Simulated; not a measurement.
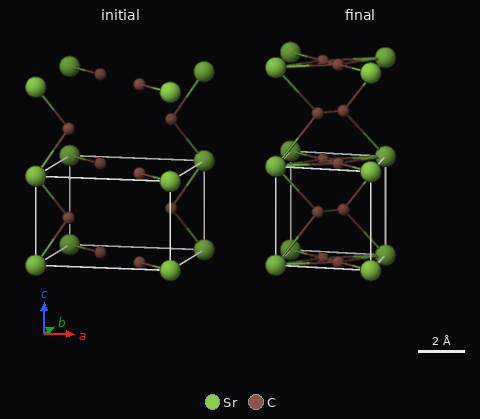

The structure of crystalline SrC4 (a generated structure, set up in Cmmm) (coarse preliminary run) before (left) and after (right) a relaxation, at one scale.

Style: ball-and-stick. Shown: the cell of the calculation, repeated 1 × 1 × 2 with one cell outlined, slightly off an axis.

The calculation used DFT PBE, scalar-relativistic, plane waves, PAW.

The input:
```yaml
crystal:
  lattice:
    - [4.28451333, -4.28451333, 0.0]
    - [4.28451333, 4.28451333, 0.0]
    - [0.0, 0.0, 3.93849096]
  atoms:
    - { symbol: Sr, position: [0.0, 0.0, 0.0] }
    - { symbol: C, position: [0.695, 0.305, 0.0], spin: 1.0 }
    - { symbol: C, position: [0.305, 0.695, 0.0], spin: 1.0 }
    - { symbol: C, position: [0.805, 0.805, 0.5], spin: 1.0 }
    - { symbol: C, position: [0.195, 0.195, 0.5], spin: 1.0 }
basis:
  ecutwfc: 420
kpoints:
  mp_grid: { grid: [4, 4, 4] }
hamiltonian:
  xc: pbe
scf:
  occupations: { method: gaussian, width: 0.1 }
  lower_state_search: "off"
output:
  forces: true
  stress: true
  eigenvalues: true
  populations: true
magnetization:
  spin_polarized: true
relax:
  adjacent_minimum: "off"
  f_tol: 0.04
  max_steps: 70
  cell: { stress_tol: 0.4 }
```

Launched with:
```bash
dft run input.yaml --threads 1 --pin off --max-ram 2048MiB --backend cpu --events-out ev --progress --plain --runs-dir out
```

What changed between the two?

The largest moves relative to the cell, 1.05 Å, are those of C4 and C5. C4 goes along [−1 −1 0]. Sr stays in place. Cell: a = b 6.059 → 4.413 Å (−27.2 %), c 3.938 → 4.368 Å (+10.9 %), γ 90.0° → 101.5°. Volume −42.4 %. Among the contacts that change: C4–C5 5.227 → 1.304 Å, C2–C3 3.342 → 1.305 Å, Sr1–C2 4.599 → 2.867 Å, Sr1–C4 2.583 → 3.058 Å. New bonds form: C2–C3 (3.34 → 1.31 Å), C4–C5 (5.23 → 1.30 Å), Sr1–C2 (4.60 → 2.87 Å), Sr1–C3 (4.60 → 2.87 Å). Among the angles between lasting bonds that change: C4–Sr1–C5 80.6° → 88.8°, C4–Sr1–C4 99.4° → 91.2°, Sr1–C5–Sr1 99.4° → 91.2°. The space group stays Cmmm (No. 65). Over 19 accepted moves (20 points after the start) the energy falls by 17.992 eV per cell of the calculation. Largest force component: 0.68 eV/Å at the start, 0.0047 eV/Å at the end. The pressure goes from 2.79 to −0.03 GPa. The SCF was repeated once at an unchanged geometry on a basis and grid sized afresh for the cell, which shifted the energy by 2.5 meV per cell of the calculation at most. The program noted that the starting moments weren't kept. The run may lie on a higher electronic state than the lowest, so the end point isn't shown to be the ground-state structure.

Limits of the set-up: the k-point mesh is coarse for a cell with partly filled bands.

The PBE cell relaxation behind this (5 atoms in its input) needed 5.5 min of wall time on one thread of Arm Neoverse V2, with a peak memory of 0.6 GiB. The host was shared, so the time is rough. The program was a development build.
